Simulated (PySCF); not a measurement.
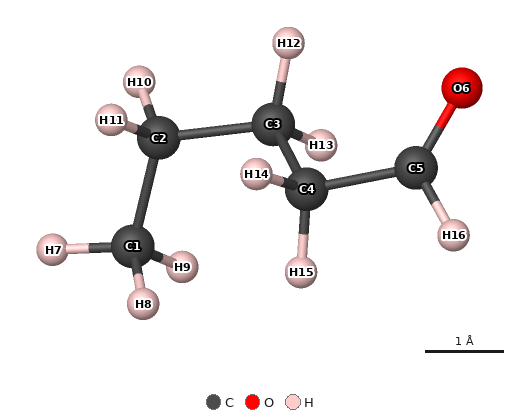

*The input geometry (ball-and-stick view, seen at a tilt; atoms are numbered from 1 in the order of the input).*

**Geometry relaxation of C₅H₁₀O**

The run: geometry relaxation of C₅H₁₀O, SMILES CCCCC=O. Method and program: PBE0-D3(BJ)/def2-SVP geometry optimisation from a GFN2-xTB Hessian, gas phase (PySCF 2.14.0).

The input:
```
{"job": {"kind": "geom", "xc": "PBE0", "basis": "def2-SVP", "d3": "d3bj", "grid": 1, "maxiter": 40}, "charge": 0, "multiplicity": 1}
C     -2.005175     0.054188    -0.513883
C     -1.185691     0.212628     0.761993
C      0.277230     0.562876     0.495924
C      1.047686    -0.560543    -0.191887
C      2.510828    -0.263173    -0.328088
O      3.158103     0.438492     0.395632
H     -3.054557    -0.096158    -0.271212
H     -1.669289    -0.801194    -1.094874
H     -1.922093     0.945776    -1.131465
H     -1.625854     1.008831     1.365898
H     -1.238554    -0.709854     1.345170
H      0.772032     0.788577     1.442734
H      0.332769     1.461018    -0.121903
H      0.951922    -1.495796     0.368364
H      0.659388    -0.750605    -1.195795
H      2.978579    -0.770144    -1.198503
```

The first line tells a small driver script what to run in PySCF; the rest is the geometry in Å.

Machine: 1 CPU thread, shared host.

Command:
```bash
OMP_NUM_THREADS=1 python <driver script> task.json out
```

Log:
```
step      E/eV     max force
  0     -7381.28862   0.9300
  1     -7381.35079   0.3230
  2     -7381.36198   0.5364
  3     -7381.32910   0.6342
  4     -7381.36737   0.2457
  5     -7381.36953   0.4931
  6     -7381.36697   0.5481
  7     -7381.37258   0.3287
  8     -7381.37519   0.3045
  9     -7381.37719   0.1962
 10     -7381.37752   0.0963
 11     -7381.37767   0.2885
 12     -7381.37810   0.0564
 13     -7381.37821   0.0267
 14     -7381.37831   0.0316
 15     -7381.37837   0.0132
```

Trajectory as extended XYZ (Å, eV, eV/Å), 14 of the 16 frames kept, from step=0 to step=15:
```
16
Properties=species:S:1:pos:R:3:forces:R:3 step=0 energy=-7381.28862
C    -2.0052    0.0542   -0.5139    0.2410   0.0080   0.6540
C    -1.1857    0.2126    0.7620    0.2350   0.2180  -0.6690
C     0.2772    0.5629    0.4959   -0.2930  -0.7480   0.2060
C     1.0477   -0.5605   -0.1919   -0.0670   0.9230   0.0920
C     2.5108   -0.2632   -0.3281   -0.0950  -0.2650  -0.1480
O     3.1581    0.4385    0.3956    0.0620   0.2440   0.2190
H    -3.0546   -0.0962   -0.2712   -0.4570  -0.0820  -0.0090
H    -1.6693   -0.8012   -1.0949    0.0880  -0.3440  -0.3250
H    -1.9221    0.9458   -1.1315   -0.0070   0.3640  -0.3260
H    -1.6259    1.0088    1.3659   -0.1530   0.1930   0.2770
H    -1.2386   -0.7099    1.3452   -0.0390  -0.2590   0.2960
H     0.7720    0.7886    1.4427    0.2150   0.1410   0.2120
H     0.3328    1.4610   -0.1219    0.0620   0.3630  -0.1570
H     0.9519   -1.4958    0.3684   -0.0150  -0.3790   0.1650
H     0.6594   -0.7506   -1.1958   -0.1300  -0.1840  -0.2560
H     2.9786   -0.7701   -1.1985    0.3530  -0.1920  -0.2310
16
Properties=species:S:1:pos:R:3:forces:R:3 step=1 energy=-7381.35079
C    -2.0114    0.0410   -0.5026    0.1020   0.0230   0.2700
C    -1.1864    0.2217    0.7638    0.0960   0.0570  -0.2610
C     0.2776    0.5630    0.5053   -0.0960  -0.2790   0.0520
C     1.0444   -0.5293   -0.2257   -0.0220   0.3180   0.0520
C     2.5205   -0.2739   -0.3255    0.1280  -0.0350  -0.0270
O     3.1372    0.4954    0.3636   -0.0680  -0.0630  -0.1130
H    -3.0669   -0.1185   -0.2610   -0.2060  -0.0370  -0.0030
H    -1.6740   -0.8212   -1.0872    0.0370  -0.1500  -0.1460
H    -1.9434    0.9293   -1.1411   -0.0100   0.1510  -0.1470
H    -1.6284    1.0268    1.3659   -0.0600   0.0750   0.1260
H    -1.2443   -0.6927    1.3728   -0.0210  -0.0890   0.1240
H     0.7848    0.7631    1.4577    0.0870   0.0620   0.0810
H     0.3410    1.4918   -0.0805    0.0380   0.1270  -0.0240
H     0.9310   -1.5018    0.2873   -0.0080  -0.1000   0.0020
H     0.6675   -0.6879   -1.2464   -0.0630  -0.0790  -0.1040
H     3.0382   -0.8819   -1.1182    0.0640   0.0210   0.1180
16
Properties=species:S:1:pos:R:3:forces:R:3 step=2 energy=-7381.36198
C    -2.0170    0.0157   -0.4864    0.0360   0.0440   0.0690
C    -1.1833    0.2340    0.7689    0.0030  -0.0230  -0.0720
C     0.2793    0.5746    0.5055    0.0180  -0.0340  -0.0300
C     1.0367   -0.4898   -0.2731    0.0600  -0.1970  -0.0100
C     2.5303   -0.2906   -0.3072    0.2180  -0.0390  -0.0750
O     3.1266    0.5154    0.3615   -0.1180  -0.2580  -0.2650
H    -3.0745   -0.1488   -0.2370   -0.0580  -0.0070   0.0020
H    -1.6789   -0.8610   -1.0581    0.0140  -0.0340  -0.0370
H    -1.9649    0.8894   -1.1556   -0.0040   0.0150  -0.0180
H    -1.6277    1.0501    1.3608   -0.0150   0.0100   0.0360
H    -1.2372   -0.6662    1.4069   -0.0040   0.0010   0.0100
H     0.8003    0.7445    1.4610    0.0110   0.0090  -0.0220
H     0.3452    1.5305   -0.0451    0.0170  -0.0290   0.0380
H     0.8783   -1.5036    0.1681    0.0190   0.2260  -0.1140
H     0.6871   -0.5836   -1.3205    0.0350  -0.0020   0.1240
H     3.0870   -0.9856   -1.0214   -0.2310   0.3180   0.3650
16
Properties=species:S:1:pos:R:3:forces:R:3 step=3 energy=-7381.32910
C    -2.0234   -0.0052   -0.4826   -0.1240   0.0500  -0.4050
C    -1.1847    0.2567    0.7609   -0.1770  -0.1660   0.4420
C     0.2845    0.5728    0.5084    0.1810   0.4210  -0.0840
C     1.0373   -0.4793   -0.2877    0.0850  -0.3960  -0.0090
C     2.5379   -0.2957   -0.3114   -0.5400  -0.0220  -0.0500
O     3.1571    0.3942    0.4444    0.1800   0.4310   0.4290
H    -3.0906   -0.1702   -0.2339    0.2530   0.0590   0.0100
H    -1.6883   -0.9044   -1.0420   -0.0420   0.2280   0.1900
H    -1.9840    0.8501   -1.1966    0.0150  -0.2640   0.2810
H    -1.6268    1.0974    1.3361    0.0860  -0.1580  -0.1660
H    -1.2547   -0.6205    1.4476    0.0290   0.2180  -0.2610
H     0.8142    0.7324    1.4680   -0.1270  -0.0910  -0.1570
H     0.3707    1.5489   -0.0222   -0.0400  -0.2830   0.0980
H     0.8823   -1.4951    0.1541    0.0250   0.2420  -0.0840
H     0.6740   -0.5886   -1.3298    0.0870   0.1170   0.1600
H     3.0817   -0.8685   -1.0851    0.1080  -0.3870  -0.3940
16
Properties=species:S:1:pos:R:3:forces:R:3 step=5 energy=-7381.36953
C    -2.0135    0.0302   -0.4978   -0.0060  -0.0140  -0.0180
C    -1.1874    0.2267    0.7645    0.0130  -0.0050   0.0340
C     0.2808    0.5598    0.5199    0.0110   0.0410  -0.0290
C     1.0434   -0.5060   -0.2479   -0.0220   0.0250   0.0260
C     2.5242   -0.2777   -0.3280    0.2470   0.2640   0.1780
O     3.1279    0.5580    0.3000   -0.2190  -0.3280  -0.2960
H    -3.0767   -0.1260   -0.2600    0.0050   0.0010   0.0020
H    -1.6812   -0.8450   -1.0793   -0.0030   0.0180   0.0100
H    -1.9479    0.9092   -1.1594   -0.0010   0.0130  -0.0010
H    -1.6317    1.0373    1.3665    0.0070  -0.0080  -0.0040
H    -1.2533   -0.6798    1.3930   -0.0040  -0.0020  -0.0050
H     0.7933    0.7329    1.4796   -0.0100  -0.0130  -0.0080
H     0.3602    1.5159   -0.0290   -0.0020  -0.0350   0.0230
H     0.9153   -1.5032    0.2173   -0.0110  -0.0350   0.0090
H     0.6714   -0.6360   -1.2786   -0.0150   0.0070  -0.0330
H     3.0627   -0.9716   -1.0327    0.0090   0.0710   0.1120
16
Properties=species:S:1:pos:R:3:forces:R:3 step=6 energy=-7381.36697
C    -2.0083    0.0114   -0.4914    0.0440   0.0280   0.0150
C    -1.1847    0.2319    0.7717   -0.0040  -0.0420  -0.0200
C     0.2825    0.5659    0.5219   -0.0120  -0.0060  -0.0100
C     1.0356   -0.4891   -0.2712   -0.1250  -0.0850  -0.0130
C     2.5210   -0.2793   -0.3192   -0.2700  -0.2590  -0.0980
O     3.1258    0.5530    0.2916    0.1670   0.4380   0.2840
H    -3.0743   -0.1179   -0.2533   -0.0210  -0.0070  -0.0030
H    -1.6887   -0.8872   -1.0452   -0.0020   0.0450   0.0270
H    -1.9230    0.8708   -1.1782   -0.0120  -0.0200   0.0200
H    -1.6316    1.0494    1.3619   -0.0020  -0.0060  -0.0110
H    -1.2479   -0.6667    1.4134   -0.0020   0.0210  -0.0250
H     0.8011    0.7204    1.4824   -0.0110  -0.0180  -0.0290
H     0.3618    1.5314   -0.0089   -0.0040  -0.0250   0.0090
H     0.8745   -1.5083    0.1489    0.0470   0.1680  -0.0510
H     0.6788   -0.5702   -1.3185    0.0510   0.0230   0.1350
H     3.0647   -0.9905   -0.9778    0.1550  -0.2550  -0.2300
16
Properties=species:S:1:pos:R:3:forces:R:3 step=7 energy=-7381.37258
C    -2.0142    0.0330   -0.4977   -0.0070  -0.0020  -0.0060
C    -1.1867    0.2264    0.7647    0.0010  -0.0090   0.0230
C     0.2811    0.5600    0.5187   -0.0030   0.0240  -0.0040
C     1.0428   -0.5062   -0.2478   -0.0110   0.0200   0.0020
C     2.5242   -0.2791   -0.3272    0.1720   0.1640   0.1390
O     3.1261    0.5712    0.2791   -0.1650  -0.2040  -0.1980
H    -3.0743   -0.1424   -0.2590    0.0090   0.0050   0.0030
H    -1.6702   -0.8297   -1.0905   -0.0040   0.0090   0.0060
H    -1.9640    0.9211   -1.1488    0.0030   0.0070   0.0010
H    -1.6307    1.0349    1.3696    0.0060  -0.0080  -0.0050
H    -1.2519   -0.6821    1.3907    0.0010   0.0000  -0.0090
H     0.7936    0.7332    1.4781   -0.0060  -0.0100   0.0000
H     0.3609    1.5152   -0.0294   -0.0020  -0.0060   0.0050
H     0.9116   -1.5044    0.2140   -0.0060  -0.0330   0.0160
H     0.6725   -0.6343   -1.2799   -0.0070   0.0090  -0.0240
H     3.0665   -0.9920   -1.0063    0.0190   0.0330   0.0520
16
Properties=species:S:1:pos:R:3:forces:R:3 step=8 energy=-7381.37519
C    -2.0169    0.0384   -0.4968    0.0070  -0.0020  -0.0070
C    -1.1857    0.2216    0.7649   -0.0020   0.0010   0.0050
C     0.2812    0.5565    0.5167   -0.0080   0.0090   0.0100
C     1.0438   -0.5089   -0.2495   -0.0010   0.0100  -0.0010
C     2.5248   -0.2768   -0.3259    0.1470   0.1550   0.1360
O     3.1149    0.6034    0.2480   -0.1490  -0.1980  -0.1770
H    -3.0769   -0.1329   -0.2562   -0.0040   0.0020   0.0020
H    -1.6783   -0.8231   -1.0943   -0.0020   0.0090   0.0060
H    -1.9634    0.9292   -1.1440    0.0010   0.0060   0.0060
H    -1.6273    1.0259    1.3770    0.0040  -0.0050  -0.0050
H    -1.2498   -0.6914    1.3840    0.0010  -0.0040  -0.0050
H     0.7938    0.7287    1.4762   -0.0020  -0.0070   0.0030
H     0.3608    1.5122   -0.0294   -0.0030   0.0060  -0.0040
H     0.9108   -1.5087    0.2083   -0.0010  -0.0230   0.0140
H     0.6768   -0.6343   -1.2839   -0.0010   0.0100  -0.0140
H     3.0788   -1.0148   -0.9670    0.0140   0.0330   0.0300
16
Properties=species:S:1:pos:R:3:forces:R:3 step=9 energy=-7381.37719
C    -2.0197    0.0483   -0.4977    0.0080   0.0030   0.0120
C    -1.1853    0.2150    0.7641    0.0020   0.0020  -0.0150
C     0.2808    0.5520    0.5156   -0.0020  -0.0080   0.0010
C     1.0456   -0.5155   -0.2465    0.0140   0.0230   0.0090
C     2.5255   -0.2745   -0.3270    0.0960   0.0770   0.0860
O     3.1014    0.6434    0.1975   -0.0900  -0.1360  -0.1090
H    -3.0782   -0.1289   -0.2556   -0.0100   0.0020  -0.0030
H    -1.6808   -0.8035   -1.1082    0.0010   0.0010  -0.0070
H    -1.9699    0.9493   -1.1306    0.0010   0.0050  -0.0020
H    -1.6243    1.0127    1.3860   -0.0040   0.0000   0.0060
H    -1.2476   -0.7056    1.3719   -0.0040  -0.0010   0.0010
H     0.7911    0.7250    1.4761    0.0050   0.0010   0.0060
H     0.3602    1.5075   -0.0310    0.0000  -0.0030  -0.0010
H     0.9157   -1.5143    0.2143   -0.0050  -0.0120   0.0060
H     0.6795   -0.6428   -1.2815   -0.0010  -0.0020  -0.0090
H     3.0933   -1.0433   -0.9192   -0.0110   0.0500   0.0180
16
Properties=species:S:1:pos:R:3:forces:R:3 step=10 energy=-7381.37752
C    -2.0226    0.0550   -0.4980    0.0090   0.0020   0.0070
C    -1.1850    0.2118    0.7627    0.0020   0.0060  -0.0150
C     0.2807    0.5493    0.5128   -0.0020  -0.0220   0.0040
C     1.0479   -0.5221   -0.2420    0.0060   0.0120   0.0080
C     2.5271   -0.2741   -0.3260   -0.0690  -0.0320   0.0080
O     3.0962    0.6518    0.1846    0.0360   0.0830   0.0330
H    -3.0798   -0.1275   -0.2547   -0.0110   0.0010  -0.0040
H    -1.6828   -0.7895   -1.1181    0.0000   0.0010  -0.0060
H    -1.9771    0.9625   -1.1219    0.0010   0.0040  -0.0020
H    -1.6219    1.0058    1.3908   -0.0030   0.0000   0.0060
H    -1.2467   -0.7127    1.3644   -0.0040  -0.0030   0.0040
H     0.7903    0.7284    1.4725    0.0060   0.0030   0.0070
H     0.3588    1.5012   -0.0398    0.0030   0.0050   0.0000
H     0.9208   -1.5180    0.2265   -0.0010  -0.0010  -0.0030
H     0.6816   -0.6569   -1.2762    0.0010  -0.0050  -0.0020
H     3.0998   -1.0402   -0.9094    0.0270  -0.0560  -0.0450
16
Properties=species:S:1:pos:R:3:forces:R:3 step=12 energy=-7381.37810
C    -2.0208    0.0616   -0.5024    0.0000   0.0000  -0.0030
C    -1.1872    0.2080    0.7621    0.0010  -0.0010   0.0070
C     0.2803    0.5444    0.5200    0.0030   0.0090  -0.0040
C     1.0502   -0.5265   -0.2322   -0.0080   0.0070   0.0070
C     2.5254   -0.2680   -0.3351    0.0230  -0.0510   0.0070
O     3.0929    0.6752    0.1468   -0.0060   0.0210  -0.0010
H    -3.0800   -0.1195   -0.2647    0.0000   0.0030  -0.0010
H    -1.6821   -0.7796   -1.1279    0.0020   0.0030  -0.0010
H    -1.9707    0.9731   -1.1201    0.0020   0.0050  -0.0020
H    -1.6250    0.9981    1.3947    0.0000  -0.0010  -0.0030
H    -1.2534   -0.7204    1.3579   -0.0010   0.0010  -0.0040
H     0.7858    0.7240    1.4823   -0.0030  -0.0050  -0.0030
H     0.3620    1.4969   -0.0319   -0.0010  -0.0090   0.0060
H     0.9358   -1.5197    0.2448   -0.0020  -0.0030   0.0020
H     0.6753   -0.6740   -1.2617   -0.0010   0.0010  -0.0040
H     3.0988   -1.0488   -0.9043   -0.0090   0.0210  -0.0040
16
Properties=species:S:1:pos:R:3:forces:R:3 step=13 energy=-7381.37821
C    -2.0203    0.0631   -0.5032    0.0010   0.0040   0.0030
C    -1.1874    0.2079    0.7621    0.0010  -0.0020  -0.0040
C     0.2805    0.5427    0.5206   -0.0010  -0.0010   0.0010
C     1.0502   -0.5294   -0.2300    0.0020   0.0010   0.0040
C     2.5250   -0.2678   -0.3360   -0.0070   0.0120   0.0210
O     3.0896    0.6788    0.1435   -0.0070  -0.0010  -0.0030
H    -3.0794   -0.1185   -0.2662   -0.0010   0.0020  -0.0020
H    -1.6808   -0.7770   -1.1294    0.0020   0.0000  -0.0040
H    -1.9698    0.9756   -1.1194    0.0020   0.0040  -0.0020
H    -1.6246    0.9984    1.3943   -0.0010   0.0020   0.0010
H    -1.2551   -0.7206    1.3574   -0.0010   0.0000  -0.0020
H     0.7855    0.7225    1.4831   -0.0010  -0.0020  -0.0010
H     0.3632    1.4944   -0.0320    0.0010  -0.0020   0.0030
H     0.9375   -1.5216    0.2495   -0.0020   0.0000   0.0000
H     0.6741   -0.6794   -1.2590    0.0010   0.0010   0.0010
H     3.0991   -1.0442   -0.9072    0.0130  -0.0160  -0.0170
16
Properties=species:S:1:pos:R:3:forces:R:3 step=14 energy=-7381.37831
C    -2.0198    0.0665   -0.5049    0.0020   0.0030  -0.0010
C    -1.1881    0.2064    0.7618   -0.0010  -0.0010  -0.0020
C     0.2805    0.5400    0.5227   -0.0030  -0.0030   0.0020
C     1.0511   -0.5331   -0.2254    0.0020   0.0020   0.0010
C     2.5243   -0.2655   -0.3391    0.0050   0.0240   0.0200
O     3.0863    0.6877    0.1310   -0.0170  -0.0230  -0.0100
H    -3.0794   -0.1148   -0.2697   -0.0010   0.0020  -0.0020
H    -1.6804   -0.7719   -1.1337    0.0000   0.0020  -0.0010
H    -1.9678    0.9810   -1.1182    0.0010   0.0010   0.0000
H    -1.6249    0.9961    1.3955   -0.0010   0.0000   0.0000
H    -1.2580   -0.7235    1.3546   -0.0010   0.0010  -0.0020
H     0.7838    0.7206    1.4858   -0.0010  -0.0020   0.0010
H     0.3648    1.4910   -0.0308    0.0010   0.0000   0.0010
H     0.9435   -1.5235    0.2591    0.0000   0.0020  -0.0010
H     0.6716   -0.6891   -1.2523    0.0030   0.0020   0.0040
H     3.0998   -1.0429   -0.9083    0.0090  -0.0090  -0.0090
16
Properties=species:S:1:pos:R:3:forces:R:3 step=15 energy=-7381.37837
C    -2.0187    0.0684   -0.5065    0.0010   0.0020   0.0010
C    -1.1889    0.2057    0.7617    0.0000   0.0000  -0.0010
C     0.2804    0.5380    0.5252   -0.0010  -0.0010   0.0000
C     1.0516   -0.5354   -0.2219    0.0020   0.0000   0.0010
C     2.5235   -0.2635   -0.3422    0.0010   0.0100   0.0080
O     3.0839    0.6929    0.1225   -0.0070  -0.0110  -0.0020
H    -3.0792   -0.1109   -0.2732   -0.0010   0.0020  -0.0020
H    -1.6802   -0.7703   -1.1353    0.0010   0.0000  -0.0030
H    -1.9637    0.9831   -1.1189    0.0010   0.0030  -0.0010
H    -1.6258    0.9951    1.3956   -0.0010   0.0000   0.0000
H    -1.2609   -0.7248    1.3532   -0.0010   0.0000  -0.0010
H     0.7822    0.7183    1.4891   -0.0010  -0.0020   0.0010
H     0.3664    1.4889   -0.0282    0.0010   0.0000   0.0020
H     0.9485   -1.5245    0.2662    0.0000   0.0020  -0.0020
H     0.6689   -0.6957   -1.2469    0.0020   0.0010   0.0020
H     3.0994   -1.0405   -0.9123    0.0030  -0.0040  -0.0020
```

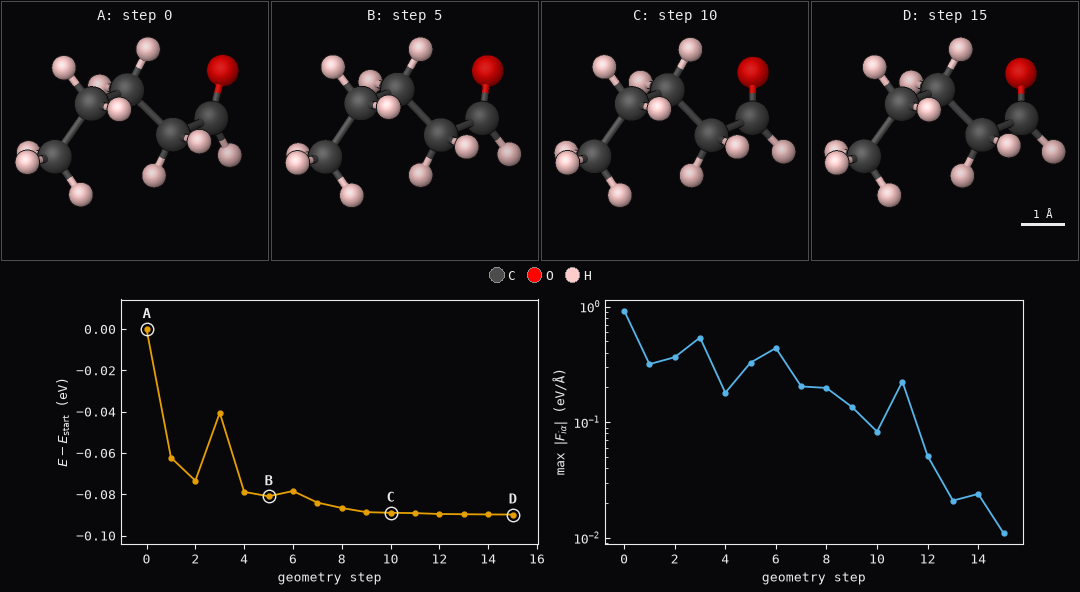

*Frames of the relaxation (ball-and-stick view, seen at a tilt) above the curves, on which the letters mark them (steps are counted from 0).*

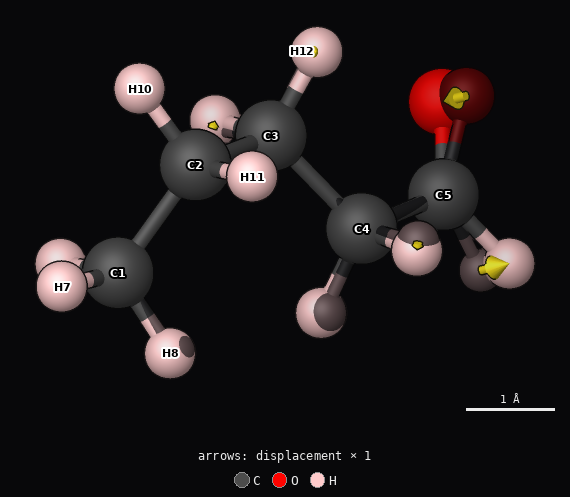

*Start (faint) and end (solid) with the displacements as yellow arrows, at true length (ball-and-stick view, seen at a tilt). The two geometries are laid on each other by the best rigid fit.*

The largest move after the best rigid fit is that of H16, 0.41 Å. By element the largest moves are H 0.41 Å, O 0.38 Å, C 0.04 Å. Distances before and after: C4–H14 1.094 → 1.108 Å, C1–H7 1.088 → 1.101 Å, C5–H16 1.111 → 1.123 Å. Among the angles that change: H14–C4–H15 106.9° → 104.3°, H12–C3–H13 107.3° → 105.2°. Over 15 geometry steps the energy falls by 0.090 eV. The largest force component goes from 0.92 to 0.011 eV/Å. (Atoms are counted from 1 in the order of the input.)

Summary:

| quantity | value |
| --- | --- |
| outcome | converged |
| total energy | −271.260654 hartree |
| wall time | 1.8 min |
| peak memory | 0.51 GiB |

Hardware used: one thread of Arm Neoverse V2. The machine was shared with other jobs.
